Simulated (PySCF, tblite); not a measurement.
# C₂HNOS, a complex of two parts: infrared bands, interaction energy and NMR shifts

Wanted: the infrared bands, interaction energy and NMR shifts for `N=C=S` with `[C-]#[O+]`.

Computed with tblite 0.8.0 and PySCF 2.14.0; each step states its level. No surroundings beyond the atoms listed, unless a continuum is named. Atoms count from 0, parts from 1.

### Step 1. Starting point

6 atoms, charge 0, multiplicity 1; geometry: rigid parts in contact. Parts: 1 = atoms 0–3, `N=C=S`, charge 0; 2 = atoms 4–5, `[C-]#[O+]`, charge 0.

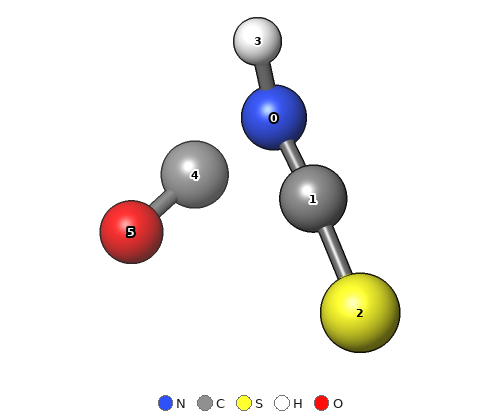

The starting geometry (nitrogen blue, carbon grey, sulfur yellow, hydrogen white, oxygen red), atoms numbered.

### Step 2. Docking the parts with GFN2-xTB

Job settings and geometry (Å):

```
{"job": {"kind": "dock", "xc": "GFN2-xTB", "basis": "xTB"}, "charge": 0, "multiplicity": 1, "parts": [{"atoms": "0-3", "charge": 0, "multiplicity": 1}, {"atoms": "4-5", "charge": 0, "multiplicity": 1}]}
N     -0.758056    -0.263491    -0.004886
C      0.411956    -0.013577     0.001079
S      1.961073     0.032447     0.006819
H     -1.614974     0.244620    -0.003013
C     -0.962588    -2.904129     0.318753
O     -0.520823    -2.895923     1.355905
```

Method: GFN2-xTB search for minima from random contacts, gas phase.

Run with:

```bash
OMP_NUM_THREADS=1 python cluster_run.py task.json out
```

The driver reads the jobs from task.json and runs them one after another.

Output:

```text
step      E/eV     max force
  0    -405.84284    0.240
  1    -405.84208    0.539
  2    -405.84374    0.142
  3    -405.84439    0.132
  4    -405.84903    0.643
  5    -405.83904    1.870
  6    -405.85502    0.574
  7    -405.86004    0.352
  8    -405.79063    3.677
  9    -405.86255    0.202
 10    -405.86431    0.117
 11    -405.86126    1.481
 12    -405.86779    0.242
 13    -405.86899    0.343
 14    -405.87120    0.696
 15    -405.87278    0.490
 16    -405.87677    0.217
 17    -405.87795    0.286
 18    -405.88305    0.281
 19    -405.89075    0.332
 20    -405.89883    0.695
 21    -405.90471    1.395
 22    -405.91232    0.372
 23    -405.91391    0.105
 24    -405.91463    0.095
 25    -405.91568    0.139
 26    -405.91587    0.136
 27    -405.91617    0.131
 28    -405.91648    0.121
 29    -405.91687    0.114
 30    -405.91729    0.100
 31    -405.91784    0.087
 32    -405.91858    0.085
 33    -405.91944    0.110
 34    -405.92024    0.135
 35    -405.92097    0.143
 36    -405.92157    0.211
 37    -405.92241    0.094
 38    -405.92308    0.155
 39    -405.92342    0.116
 40    -405.92359    0.091
 41    -405.92385    0.048
 42    -405.92406    0.047
 43    -405.92416    0.084
 44    -405.92420    0.056
 45    -405.92427    0.030
 46    -405.92436    0.061
 47    -405.92476    0.155
 48    -405.92510    0.162
 49    -405.92545    0.072
 50    -405.92561    0.051
 51    -405.92572    0.092
 52    -405.92604    0.173
 53    -405.92634    0.211
 54    -405.92694    0.232
 55    -405.92749    0.177
 56    -405.92807    0.194
 57    -405.92820    0.250
 58    -405.92866    0.240
 59    -405.92882    0.046
 60    -405.92895    0.018
 61    -405.92892    0.253
 62    -405.92912    0.058
 63    -405.92919    0.046
 64    -405.92936    0.151
 65    -405.92945    0.012

distinct minima (kcal/mol above the lowest): 0.00 0.75 1.70
binding energy -3.510 kcal/mol
```

Along the way: (not every step is listed) (the energy doesn't fall at every step)

```
step  energy from step 0 (eV)  largest force (eV/Å)
   0                   0.0000                0.2405
   2                  -0.0009                0.1421
   4                  -0.0062                0.6429
   6                  -0.0122                0.5736
   8                   0.0522                3.6772
  10                  -0.0215                0.1164
  12                  -0.0249                0.2419
  14                  -0.0284                0.6966
  16                  -0.0339                0.2167
  20                  -0.0560                0.6947
  24                  -0.0718                0.0954
  28                  -0.0736                0.1209
  32                  -0.0757                0.0851
  36                  -0.0787                0.2110
  40                  -0.0807                0.0902
  44                  -0.0814                0.0554
  48                  -0.0823                0.1626
  52                  -0.0832                0.1734
  56                  -0.0852                0.1935
  58                  -0.0858                0.2410
  60                  -0.0861                0.0187
  62                  -0.0863                0.0579
  64                  -0.0865                0.1513
  65                  -0.0866                0.0119
```

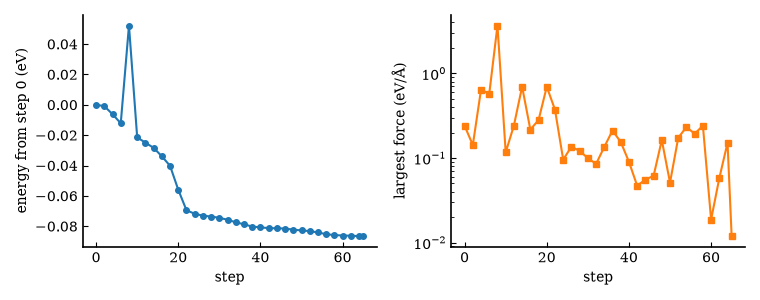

Energy and largest force along the relaxation.

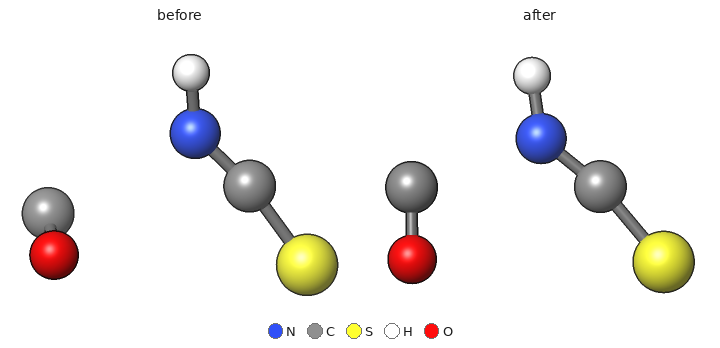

The geometry before (left) and after (right).

Close pairs (by a distance rule), those that changed most:

```
 bond  before (Å)  after (Å)  change (Å)
C4–O5       1.127      1.137      +0.009
N0–C1       1.196      1.201      +0.005
C1–S2       1.550      1.548      -0.002
N0–H3       0.996      0.997      +0.001
```

Contacts between the parts in the structure taken on (a selection, picked against the atoms' radii; other short pairs can be missing):

```
  atoms  distance (Å)  kind (by distance and angle)  angle (°)
N0···C4          2.19  inside the van der Waals sum          –
```

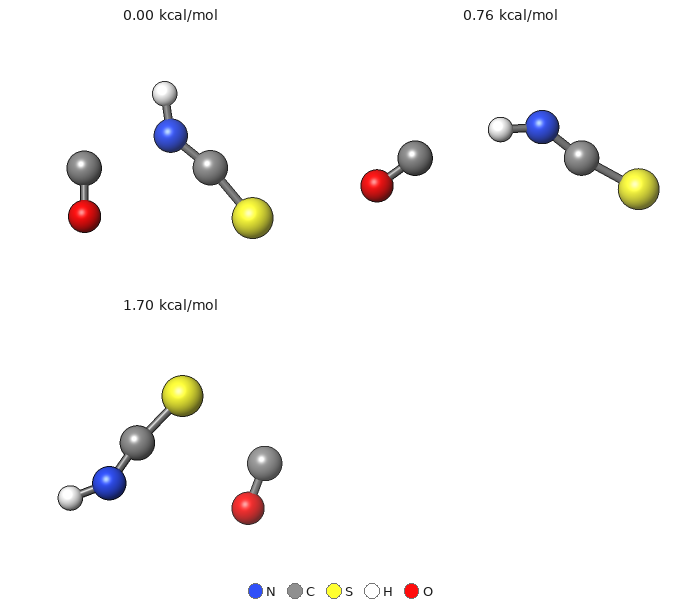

The minima found from 4 starts, with xTB energies counted from the lowest.

### Step 3. Infrared spectrum: GFN2-xTB

Job settings and geometry (Å):

```
{"job": {"kind": "ir", "xc": "GFN2-xTB", "basis": "xTB"}, "charge": 0, "multiplicity": 1, "parts": [{"atoms": "0-3", "charge": 0, "multiplicity": 1}, {"atoms": "4-5", "charge": 0, "multiplicity": 1}]}
N     -0.701606    -0.440010    -0.049445
C      0.439612    -0.069120     0.000532
S      1.964678     0.136437     0.168341
H     -1.584365    -0.059770    -0.315736
C     -1.257415    -2.414751     0.729954
O     -0.344315    -2.952838     1.141012
```

Level: GFN2-xTB harmonic vibrations, gas phase.

Output:

```text
mode    cm-1     km/mol
  1      41.6      0.04
  2      56.3      2.06
  3     157.7    120.32
  4     184.7     23.62
  5     306.2      6.59
  6     408.8      7.69
  7     417.8      2.40
  8     722.1    282.40
  9     950.9      3.49
 10    2092.0    736.50
 11    2140.1    315.21
 12    3559.9    126.20
```

The strongest bands and the atoms that carry them:

```
cm⁻¹  km/mol                               atoms
 158   120.3           H3 53 %, N0 24 %, C1 18 %
 185    23.6  N0 41 %, O5 20 %, C1 17 %, C4 15 %
 722   282.4                    H3 86 %, N0 10 %
2092   736.5  C1 31 %, C4 31 %, O5 24 %, N0 12 %
2140   315.2  C1 37 %, C4 26 %, O5 19 %, N0 15 %
3560   126.2                             H3 92 %
```

Strongest bands of the parts alone (cm⁻¹, km/mol): part 1: 656 (318), 2154 (708), 3574 (93); part 2: 2223 (27).

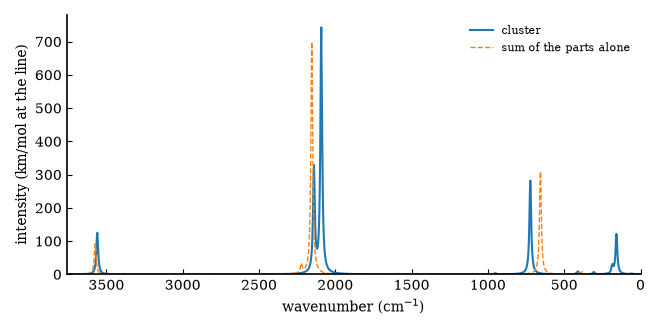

Infrared spectrum, unscaled, lines 14 cm⁻¹ wide, with the parts alone dashed.

On forming the cluster at 298.15 K and 1 atm (harmonic, kcal/mol): zero-point energy +1.00, all enthalpy terms beyond the electronic energy +0.95, −TΔS +7.64.

### Step 4. Geometry optimisation at PBE0-D3(BJ)/def2-SVPD

Job settings and geometry (Å):

```
{"job": {"xc": "PBE0", "basis": "def2-SVPD", "d3": "d3bj", "grid": 2, "kind": "geom"}, "charge": 0, "multiplicity": 1, "parts": [{"atoms": "0-3", "charge": 0, "multiplicity": 1}, {"atoms": "4-5", "charge": 0, "multiplicity": 1}]}
N     -0.701606    -0.440010    -0.049445
C      0.439612    -0.069120     0.000532
S      1.964678     0.136437     0.168341
H     -1.584365    -0.059770    -0.315736
C     -1.257415    -2.414751     0.729954
O     -0.344315    -2.952838     1.141012
```

Output:

```text
step   0  E = -604.29817724  max force = 0.022041
step   1  E = -604.30754070  max force = 0.009666
step   2  E = -604.31049135  max force = 0.004747
step   3  E = -604.31119920  max force = 0.001630
step   4  E = -604.31152766  max force = 0.002798
step   5  E = -604.31164238  max force = 0.002102
step   6  E = -604.31169495  max force = 0.001261
step   7  E = -604.31170604  max force = 0.000590
step   8  E = -604.31171050  max force = 0.000192
optimisation converged
```

Wall time 28 s (1 thread of Intel Xeon 6975P-C, shared host); peak memory 0.53 GiB.

Along the way:

```
step  energy from step 0 (eV)  largest force component (eV/Å)
   0                   0.0000                          1.1334
   1                  -0.2548                          0.4970
   2                  -0.3351                          0.2441
   3                  -0.3543                          0.0838
   4                  -0.3633                          0.1439
   5                  -0.3664                          0.1081
   6                  -0.3678                          0.0648
   7                  -0.3681                          0.0303
   8                  -0.3683                          0.0099
```

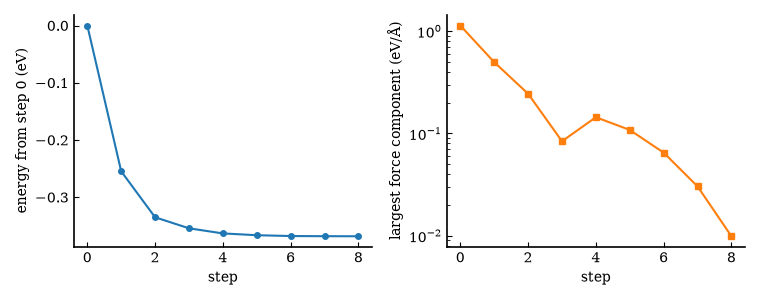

Energy and force, step by step.

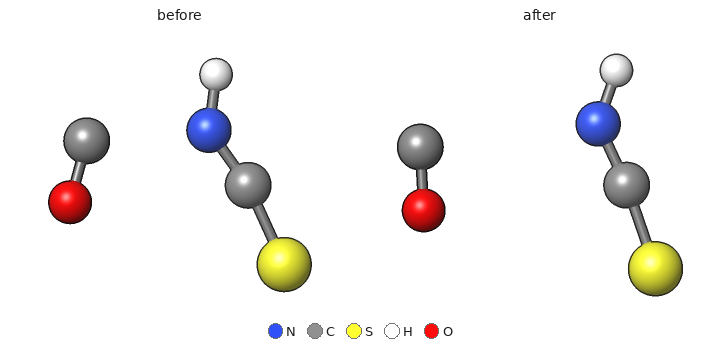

Before and after, at one scale.

Close pairs (by a distance rule), those that changed most:

```
 bond  before (Å)  after (Å)  change (Å)
C1–S2       1.548      1.573      +0.025
N0–H3       0.997      1.006      +0.009
C4–O5       1.137      1.129      -0.008
N0–C1       1.201      1.201      +0.000
```

The end geometry stands in the next job.

```
                         at the end point                value
rotational constants (GHz, main isotopes)  7.256, 1.651, 1.345
                        dipole moment (D)                 1.98
```

Contacts at the end point (a selection, picked against the atoms' radii; other short pairs can be missing):

```
  atoms  distance (Å)  kind (by distance and angle)  angle (°)
N0···C4          3.21  inside the van der Waals sum          –
```

Against the parts relaxed at this level the binding energy is -1.45 kcal/mol, without counterpoise.

### Step 5. Counterpoise and decomposition: PBE0-D3(BJ)/def2-TZVPD

Job settings and geometry (Å):

```
{"job": {"kind": "inter", "xc": "PBE0", "basis": "def2-TZVPD", "disp": "d3bj", "pairs": false}, "charge": 0, "multiplicity": 1, "parts": [{"atoms": "0-3", "charge": 0, "multiplicity": 1}, {"atoms": "4-5", "charge": 0, "multiplicity": 1}]}
N     -0.702380    -0.004659    -0.244510
C      0.477258     0.169447    -0.098418
S      2.029124     0.244964     0.146078
H     -1.484250     0.542135    -0.564331
C     -1.385523    -2.909964     0.939956
O     -0.316932    -3.149797     1.213441
```

Level: PBE0-D3(BJ)/def2-TZVPD interaction energy, counterpoise and uncorrected, gas phase.

Output:

```text
part 1, own basis, geometry of the cluster
coarse grid: 4392 points
cycle   1  E = -491.4230548791  dE =  4.294e-01  |g| = 2.907e-01  |ddm| = 1.741e+00
cycle   2  E = -491.4028544015  dE =  2.020e-02  |g| = 4.292e-01  |ddm| = 4.808e-01
cycle   3  E = -491.4419592754  dE = -3.910e-02  |g| = 7.192e-02  |ddm| = 2.559e-01
cycle   4  E = -491.4432163963  dE = -1.257e-03  |g| = 1.711e-02  |ddm| = 6.362e-02
cycle   5  E = -491.4432792289  dE = -6.283e-05  |g| = 3.778e-03  |ddm| = 1.491e-02
cycle   6  E = -491.4432778777  dE =  1.351e-06  |g| = 4.060e-03  |ddm| = 5.516e-03
cycle   7  E = -491.4432825622  dE = -4.684e-06  |g| = 2.640e-04  |ddm| = 2.965e-03
final grid: 39320 points
cycle   8  E = -491.4398454060  dE = -2.306e-06  |g| = 9.181e-03  |ddm| = 3.602e-02
cycle   9  E = -491.4397664271  dE =  7.898e-05  |g| = 1.883e-02  |ddm| = 1.892e-02
cycle  10  E = -491.4398633813  dE = -9.695e-05  |g| = 2.065e-03  |ddm| = 1.422e-02
cycle  11  E = -491.4398643264  dE = -9.452e-07  |g| = 7.533e-04  |ddm| = 1.349e-03
cycle  12  E = -491.4398644634  dE = -1.370e-07  |g| = 6.039e-05  |ddm| = 4.474e-04
cycle  13  E = -491.4398644643  dE = -8.421e-10  |g| = 1.743e-05  |ddm| = 6.290e-05
converged SCF energy = -491.4398644643

part 2, own basis, geometry of the cluster
coarse grid: 2176 points
cycle   1  E = -113.1773143288  dE =  1.968e-01  |g| = 5.475e-01  |ddm| = 1.155e+00
cycle   2  E = -112.9227830718  dE =  2.545e-01  |g| = 1.304e+00  |ddm| = 7.446e-01
cycle   3  E = -113.2311021587  dE = -3.083e-01  |g| = 2.381e-02  |ddm| = 5.163e-01
cycle   4  E = -113.2312301485  dE = -1.280e-04  |g| = 9.082e-03  |ddm| = 2.758e-02
cycle   5  E = -113.2312486929  dE = -1.854e-05  |g| = 1.497e-03  |ddm| = 6.400e-03
cycle   6  E = -113.2312490681  dE = -3.752e-07  |g| = 1.854e-04  |ddm| = 6.532e-04
final grid: 22416 points
cycle   7  E = -113.2311862941  dE =  3.591e-06  |g| = 1.013e-02  |ddm| = 2.206e-02
cycle   8  E = -113.2311184251  dE =  6.787e-05  |g| = 2.202e-02  |ddm| = 1.234e-02
cycle   9  E = -113.2312037965  dE = -8.537e-05  |g| = 2.515e-04  |ddm| = 8.745e-03
cycle  10  E = -113.2312038082  dE = -1.173e-08  |g| = 1.201e-05  |ddm| = 1.298e-04
cycle  11  E = -113.2312038083  dE = -2.009e-11  |g| = 4.641e-06  |ddm| = 1.052e-05
converged SCF energy = -113.2312038083

part 1, own basis, relaxed alone
coarse grid: 4392 points
cycle   1  E = -491.4231135871  dE =  4.285e-01  |g| = 2.915e-01  |ddm| = 1.740e+00
cycle   2  E = -491.4025100551  dE =  2.060e-02  |g| = 4.319e-01  |ddm| = 4.816e-01
cycle   3  E = -491.4421260713  dE = -3.962e-02  |g| = 7.164e-02  |ddm| = 2.568e-01
cycle   4  E = -491.4433744559  dE = -1.248e-03  |g| = 1.710e-02  |ddm| = 6.361e-02
cycle   5  E = -491.4434373177  dE = -6.286e-05  |g| = 3.748e-03  |ddm| = 1.491e-02
cycle   6  E = -491.4434359504  dE =  1.367e-06  |g| = 4.043e-03  |ddm| = 5.483e-03
cycle   7  E = -491.4434405975  dE = -4.647e-06  |g| = 2.654e-04  |ddm| = 2.957e-03
final grid: 39320 points
cycle   8  E = -491.4398628964  dE = -2.549e-06  |g| = 9.136e-03  |ddm| = 3.850e-02
cycle   9  E = -491.4397848219  dE =  7.807e-05  |g| = 1.871e-02  |ddm| = 1.880e-02
cycle  10  E = -491.4398807511  dE = -9.593e-05  |g| = 2.065e-03  |ddm| = 1.416e-02
cycle  11  E = -491.4398816961  dE = -9.450e-07  |g| = 7.495e-04  |ddm| = 1.345e-03
cycle  12  E = -491.4398818317  dE = -1.355e-07  |g| = 6.110e-05  |ddm| = 4.446e-04
cycle  13  E = -491.4398818325  dE = -8.696e-10  |g| = 1.737e-05  |ddm| = 6.351e-05
converged SCF energy = -491.4398818325

part 2, own basis, relaxed alone
coarse grid: 2176 points
cycle   1  E = -113.1773615983  dE =  1.969e-01  |g| = 5.471e-01  |ddm| = 1.156e+00
cycle   2  E = -112.9235190652  dE =  2.538e-01  |g| = 1.303e+00  |ddm| = 7.442e-01
cycle   3  E = -113.2310551413  dE = -3.075e-01  |g| = 2.380e-02  |ddm| = 5.160e-01
cycle   4  E = -113.2311831685  dE = -1.280e-04  |g| = 9.081e-03  |ddm| = 2.765e-02
cycle   5  E = -113.2312017083  dE = -1.854e-05  |g| = 1.495e-03  |ddm| = 6.406e-03
cycle   6  E = -113.2312020828  dE = -3.746e-07  |g| = 1.845e-04  |ddm| = 6.527e-04
final grid: 22416 points
cycle   7  E = -113.2311882706  dE =  3.481e-06  |g| = 1.040e-02  |ddm| = 1.938e-02
cycle   8  E = -113.2311165624  dE =  7.171e-05  |g| = 2.264e-02  |ddm| = 1.265e-02
cycle   9  E = -113.2312067634  dE = -9.020e-05  |g| = 2.395e-04  |ddm| = 8.986e-03
cycle  10  E = -113.2312067742  dE = -1.080e-08  |g| = 1.351e-05  |ddm| = 1.181e-04
cycle  11  E = -113.2312067742  dE = -2.368e-11  |g| = 5.068e-06  |ddm| = 1.065e-05
converged SCF energy = -113.2312067742

cluster
final grid: 61736 points
cycle   1  E = -604.6715176864  dE = -6.575e-04  |g| = 6.292e-03  |ddm| = 2.655e-01
cycle   2  E = -604.6715166662  dE =  1.020e-06  |g| = 8.123e-03  |ddm| = 2.067e-02
cycle   3  E = -604.6715315984  dE = -1.493e-05  |g| = 3.539e-03  |ddm| = 7.831e-03
cycle   4  E = -604.6715346915  dE = -3.093e-06  |g| = 7.339e-04  |ddm| = 2.378e-03
cycle   5  E = -604.6715347633  dE = -7.188e-08  |g| = 4.520e-04  |ddm| = 6.735e-04
cycle   6  E = -604.6715348099  dE = -4.659e-08  |g| = 6.326e-05  |ddm| = 3.057e-04
cycle   7  E = -604.6715348109  dE = -9.952e-10  |g| = 1.143e-05  |ddm| = 5.670e-05
converged SCF energy = -604.6715348109

part 1 in the basis of the cluster
final grid: 61736 points
cycle   1  E = -491.4399184770  dE = -5.406e-05  |g| = 5.552e-04  |ddm| = 2.202e-01
cycle   2  E = -491.4399187073  dE = -2.303e-07  |g| = 3.317e-04  |ddm| = 9.843e-03
cycle   3  E = -491.4399186861  dE =  2.128e-08  |g| = 4.398e-04  |ddm| = 6.030e-04
cycle   4  E = -491.4399187354  dE = -4.933e-08  |g| = 3.563e-05  |ddm| = 3.531e-04
cycle   5  E = -491.4399187358  dE = -3.506e-10  |g| = 3.138e-06  |ddm| = 3.833e-05
converged SCF energy = -491.4399187358

part 2 in the basis of the cluster
final grid: 61736 points
cycle   1  E = -113.2312181526  dE = -1.407e-05  |g| = 1.432e-04  |ddm| = 8.405e-02
cycle   2  E = -113.2312181600  dE = -7.482e-09  |g| = 4.877e-05  |ddm| = 2.826e-03
cycle   3  E = -113.2312181592  dE =  8.414e-10  |g| = 8.529e-05  |ddm| = 1.288e-04
cycle   4  E = -113.2312181605  dE = -1.293e-09  |g| = 3.786e-06  |ddm| = 4.055e-05
cycle   5  E = -113.2312181605  dE = -3.013e-12  |g| = 4.347e-07  |ddm| = 3.799e-06
converged SCF energy = -113.2312181605

Interaction energy (kcal/mol)
  counterpoise       -1.039
  uncorrected        -1.082
  dispersion part    -0.789
  deformation         0.013
  binding            -1.026

Decomposition of the uncorrected value (kcal/mol)
  electrostatic      -0.842
  Pauli               0.973
  orbital            -0.423
  dispersion         -0.789

Charge of each part in the cluster: 0.004 -0.004
```

Run time: 13 s. Hardware: 1 thread of Intel Xeon 6975P-C, shared host; peak memory 0.62 GiB.

Contacts at this geometry (a selection, picked against the atoms' radii; other short pairs can be missing):

```
  atoms  distance (Å)  kind (by distance and angle)  angle (°)
N0···C4          3.21  inside the van der Waals sum          –
```

The decomposition goes in steps from the parts' own densities: electrostatics between them unchanged, then the rise on making their orbitals orthogonal (called Pauli here; it holds the exchange-correlation between the parts too, so it can be small or negative at long range), then orbital relaxation, then the dispersion term. Charges of the parts share the cluster's density out in proportion to the parts' own densities.

The SCF energies in the log hold no dispersion term; the tabulated energies do.

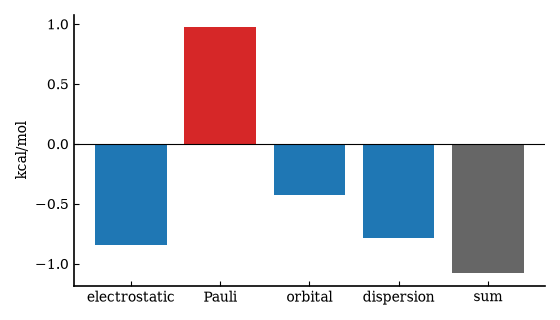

The terms of the uncorrected interaction energy.

The parts:

```
part     SMILES  deformation (kcal/mol)  HOMO alone (eV)  charge in the cluster (e)
   1      N=C=S                    0.01            -7.59                      0.004
   2  [C-]#[O+]                    0.00           -10.74                     -0.004
```

[end of part 1 of 2]
